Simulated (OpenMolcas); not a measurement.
# H$_{2}$O$_{2}$: excited-state calculation

- system: H$_{2}$O$_{2}$, SMILES OO
- method: CASPT2/ANO-R1, sfX2C (OpenMolcas 26.06)

The run did not end well. The geometry comes from this level: PBE0-D4/def2-TZVP.

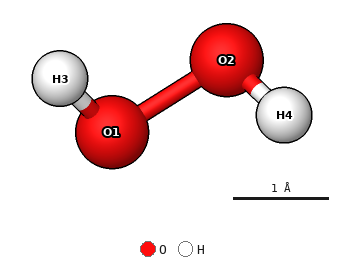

*The structure (ball-and-stick view, seen on its broad side; atoms are numbered from 1 in the order of the input).*

The input:
```
&GATEWAY
  Coord
  4
  angstrom
  O       -0.486800      -0.581100       0.030600
  O        0.048300       0.728400       0.206900
  H        0.186400      -1.117000       0.467400
  H        0.252100       0.969800      -0.704900
  Basis=ANO-R1
  Group=NoSym

&SEWARD

&RASSCF
  FileOrb=$CurrDir/step2.RasOrb
  Spin=1
  Nactel=14 0 0
  Inactive=2
  Ras2=10
  CIRoot=5 5 1
  OrbListing=Nothing

&CASPT2
  Multistate=all
```

Run as:
```bash
export MOLCAS_MEM=2
pymolcas step7.input > step7.log
```

Output:
```
--- Start Module: gateway ---

                                              &GATEWAY

                       available to each process: 2.0 MB of memory, 1 thread

---------------------------------------------------------------------------------------------
  Nr.	 Label		Type		Offset		Length	   Atime	  Address
---------------------------------------------------------------------------------------------
  1	FILETABL    	CHAR	-33584877158984	       26929           5	[0x555577de10c0]
  2	DBSC        	CHAR	    -297833208	     1456001          58	[0x73e0fcc9c010]
---------------------------------------------------------------------------------------------
Maximal available memory for Molcas = 517070
 ?mma_allo_?D: error: out-of-memory
 label: Shells
  available (kB):          517
  required  (kB):          792

--- Stop Module: gateway /rc=-6 ---

.########################.
.# Non-zero return code #.
.########################.

    Timing: Wall=0.08 User=0.05 System=0.02
```

Outcome:

```json
{"quantity": "outcome", "value": "ended with an error"}
{"quantity": "hardware", "value": "1 thread of AMD EPYC (Zen 3), 192 GiB of memory available, shared host"}
{"quantity": "peak memory", "value": "0.079 GiB"}
```

Diagnosis:

Some settings of this run were drawn to be unusual or wrong (mem set to 2 (from default)). The run ended with an error.

Time and hardware: the OpenMolcas run behind this (4 atoms in its input) lasted 0.38 s of wall time on one thread of AMD EPYC 7R43 (Zen 3). The machine was shared with other jobs.
